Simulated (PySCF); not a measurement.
# CH$_{2}$Br$_{2}$: core-level calculation

- system: CH$_{2}$Br$_{2}$
- method: delta-SCF UKS SCAN, pcX-1 on the ionised atom, pcseg-1 elsewhere, spin-free X2C (PySCF 2.14.0)

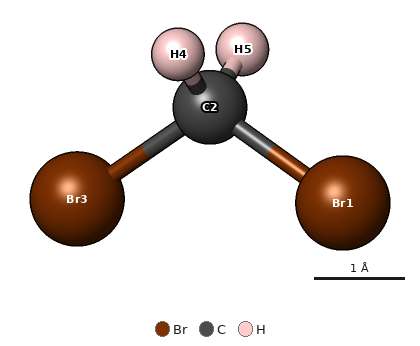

Figure 1. The input geometry (ball-and-stick view, seen at a tilt; atoms are numbered from 1 in the order of the input).

The input:
```
{"job": {"kind": "xps", "basis": "pcX-1"}, "charge": 0, "multiplicity": 1}
Br    -1.634295     0.904494     0.030504
C     -0.020020    -0.141521     0.039307
Br     1.590377     0.895480    -0.120055
H      0.021132    -0.685651     0.987732
H     -0.062819    -0.829326    -0.810861
```

The first line tells a small driver script what to run in PySCF; the rest is the geometry in Å.

Command:
```bash
OMP_NUM_THREADS=1 python <driver script> task.json out
```

Log:
```
ground state, core basis on atom 1 (C), 88 functions
  cycle   1  E = -5236.54906746  |g| = 2.00e-01
  cycle   2  E = -5236.53520881  |g| = 3.02e-01
  cycle   3  E = -5236.55931519  |g| = 6.69e-02
  cycle   4  E = -5236.56041509  |g| = 1.06e-02
  cycle   5  E = -5236.56043944  |g| = 2.26e-03
  cycle   6  E = -5236.56043406  |g| = 5.73e-04
  cycle   7  E = -5236.56042793  |g| = 8.95e-05
  E(ground) = -5236.84829820 Eh
hole in C 1s of atom 1
  cycle   1  E = -5225.20587844  |g| = 1.51e+00
  cycle   2  E = -5223.85196160  |g| = 2.16e+00
  cycle   3  E = -5225.65441537  |g| = 5.18e-01
  cycle   4  E = -5225.76565692  |g| = 1.99e-01
  cycle   5  E = -5225.78703772  |g| = 2.20e-02
  cycle   6  E = -5225.78733373  |g| = 5.72e-03
  cycle   7  E = -5225.78736935  |g| = 2.12e-03
  cycle   8  E = -5225.78737542  |g| = 9.76e-04
  cycle   9  E = -5225.78737258  |g| = 4.32e-04
  E(ion) = -5226.07012839 Eh   <S^2> = 0.7817   hole on atom = 1.000   binding energy = 293.289 eV
```

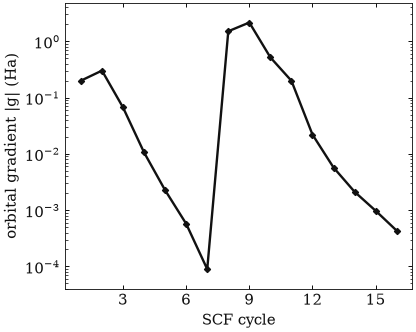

Figure 2. Convergence of the self-consistent field: orbital gradient |g| against the SCF cycle. All cycles printed in the log are drawn one after another.

Results in brief:

| quantity | value |
| --- | --- |
| outcome | converged |
| hardware | 1 CPU thread, shared host |
| wall time | 2.1 s |
| peak memory | 0.39 GiB |

Hardware used: one thread of Arm Neoverse V1. The machine was shared with other jobs.
